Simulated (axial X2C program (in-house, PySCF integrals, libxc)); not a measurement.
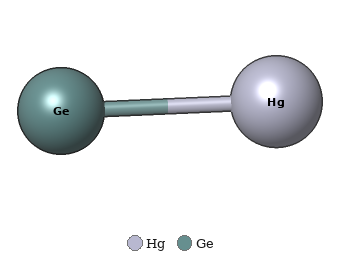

*The molecule at the reference distance of 2.608 Å.*

## Relativistic diatomic calculation, with input and output: HgGe

- system: HgGe, single determinant with Ω = 2 (not the lowest found). The distance is the PBE0 minimum at charge 0.
- method: expectation values, HF and Kohn-Sham, two-component X2C with atomic mean-field Coulomb and Gaunt terms, Hg dyall-cv3z, Ge dyall-cv3z (cores contracted) (axial X2C program (in-house, PySCF integrals, libxc))

## Output
```
two-component X2C + atomic mean field  PBE0
basis functions 286  fitting functions 1467  grid points 5803
iter        total energy     max residual
   1     -21722.175773991     1.43e+02
   2     -21723.962870254     1.19e+02
   3     -21724.997149111     7.58e+01
   4     -21726.129312332     3.70e+01
   5     -21726.741390178     2.77e+01
   6     -21726.898103536     1.34e+01
   7     -21727.046787976     6.43e+00
   8     -21727.104828176     9.64e+00
   9     -21727.144832193     6.62e+00
  10     -21727.168459826     1.48e+00
  11     -21727.178364397     1.98e+00
  12     -21727.181104267     4.54e-01
  13     -21727.182228628     3.73e-01
  14     -21727.182475357     1.99e-01
  15     -21727.182570029     1.57e-01
  16     -21727.182596785     6.49e-02
  17     -21727.182611990     6.57e-02
  18     -21727.182620399     3.38e-02
  19     -21727.182624809     3.64e-02
  20     -21727.182627406     2.60e-02
  21     -21727.182629184     2.25e-02
  22     -21727.182630306     1.72e-02
  23     -21727.182631591     2.13e-02
  24     -21727.182633594     3.45e-02
  25     -21727.182636769     3.34e-02
  26     -21727.182641159     4.05e-02
  27     -21727.182646237     3.27e-02
  28     -21727.182650273     3.49e-02
  29     -21727.182651688     2.78e-02
  30     -21727.182652366     8.58e-03
  31     -21727.182652602     4.54e-03
  32     -21727.182652683     3.95e-03
  33     -21727.182652702     3.19e-03
  34     -21727.182652711     9.72e-04
  35     -21727.182652713     6.98e-04
  36     -21727.182652714     3.70e-04
  37     -21727.182652714     4.72e-04
  38     -21727.182652714     3.91e-04
  39     -21727.182652714     1.67e-04
  40     -21727.182652714     7.54e-05
  41     -21727.182652714     3.34e-05
  42     -21727.182652714     2.28e-05
  43     -21727.182652714     1.24e-05
  44     -21727.182652714     4.02e-06
converged
one-electron -30829.54598654  Coulomb 9060.04778005  exact exchange -112.67284745  xc functional -345.24061817  nuclear repulsion 519.43775305  atomic mean-field constant -19.20873366
```

## Expectation values by level of theory

| quantity | PBE0 | HF | PBE50 | PBE | r2SCAN |
| --- | --- | --- | --- | --- | --- |
| effective field for an electron dipole moment (GV/cm) | −26.2 | −143 | −109 | −10.8 | −8.02 |
| field gradient at the first nucleus (a.u.) | 0.666 | −6.56 | −5.37 | 1.65 | 1.64 |
| field gradient at the second nucleus (a.u.) | 1.74 | −2.86 | −2.82 | 2.04 | 2.31 |
| A∥/gI, first nucleus (MHz) | 372 | 728 | 955 | 314 | 301 |
| A∥/gI, second nucleus (MHz) | 349 | 121 | 153 | 395 | 415 |

Each column comes from one determinant with 2 or more unpaired spinors, which can mix states, in a basis with contracted cores. The levels disagree widely: the effective field runs from −143 to −8.02 GV/cm, A∥/gI at the first nucleus runs from 301 to 955 MHz, A∥/gI at the second nucleus runs from 121 to 415 MHz, the field gradient at the first nucleus runs from −6.56 to 1.65 a.u. and the field gradient at the second nucleus runs from −2.86 to 2.31 a.u. They may not all have settled in the same state, and these values aren't reliable properties of the molecule.

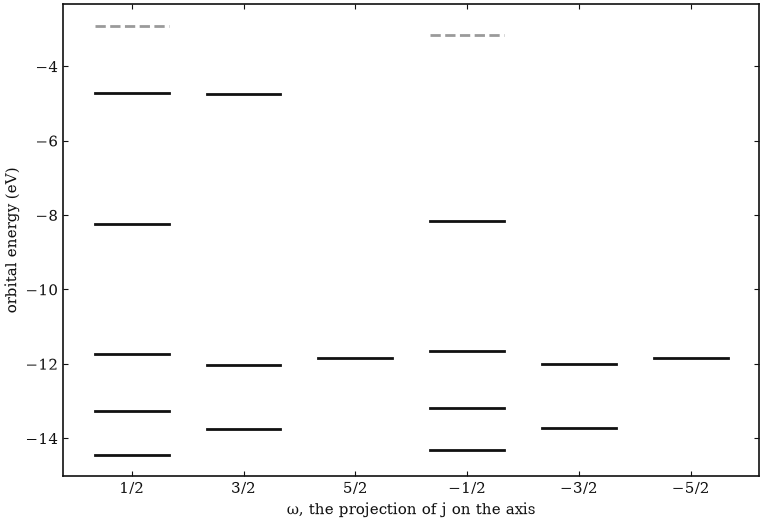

*Orbital energies (PBE0) near the frontier at 2.61 Å, filled (solid) and empty (dashed).*

The highest filled spinor (1/2; 74 % Ge p, 20 % Hg p) lies at −4.71 eV, the lowest empty one (−1/2; 78 % Ge p, 19 % Hg p) at −3.15 eV.

## Input
```
{"zs": [80, 32], "q": 0, "bas": ["dyall-cv3z", "dyall-cv3z"], "r0": 2.54, "levels": ["PBE0", "HF", "PBE50", "PBE", "r2SCAN"], "nst": 3}
```

The line is the task of a batch: nuclear charges, charge, bases, the levels to run, a first guess of the distance and further settings. This report covers the levels named above. The log is that of the reference distance.

The run was one of a batch that the task file lists, launched with:
```bash
python <driver script> task.json out
```

## Key numbers

- outcome: converged; the levels of theory disagree widely
- hardware: 1 thread of Intel Xeon @ 2.50GHz (Skylake/Cascade Lake), 96 GiB of memory available, shared host
- wall time: 35 s
- peak memory: 0.67 GiB
